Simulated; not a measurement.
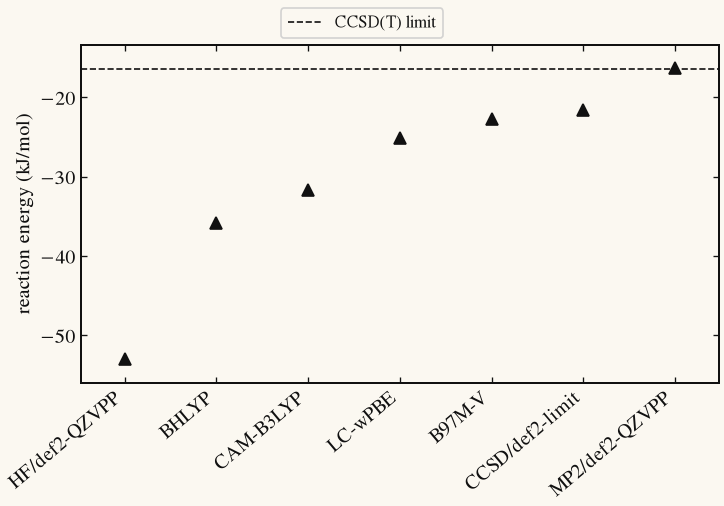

Electronic reaction energy of BGeSiH₇ ([BH2][GeH2][SiH3]) + H₂ ([H][H]) → GeSiH₆ ([SiH3][GeH3]) + BH₃ (B) (SMILES in brackets) at several levels (functionals in def2-TZVPP unless a basis is named), isolated molecules at PBE0-D4 triple-zeta geometries, minima by their frequencies, no zero-point or thermal terms. The line is frozen-core CCSD(T) at the basis limit (MP2 extrapolated from triple and quadruple zeta, plus CCSD(T) less MP2 in a smaller set). No dispersion term is added to BHLYP, CAM-B3LYP and LC-wPBE. The distance of MP2/def2-QZVPP to the limit includes basis error.

**What do zero-point energy and temperature add?**

Zero-point change 8.9 kJ/mol; at 298.15 K and 1 bar the CCSD(T) limit plus thermal terms gives an enthalpy of reaction of −11.0 and a free energy of −12.6 kJ/mol (harmonic PBE0-D4 modes, ideal gas).

**What range do the values span, the line included?**

From −53.0 kJ/mol (HF/def2-QZVPP) to −16.3 kJ/mol (MP2/def2-QZVPP).

Note: no scalar relativity up to krypton; outer-core shells are correlated without core-valence functions, which makes the correlated values less sure.
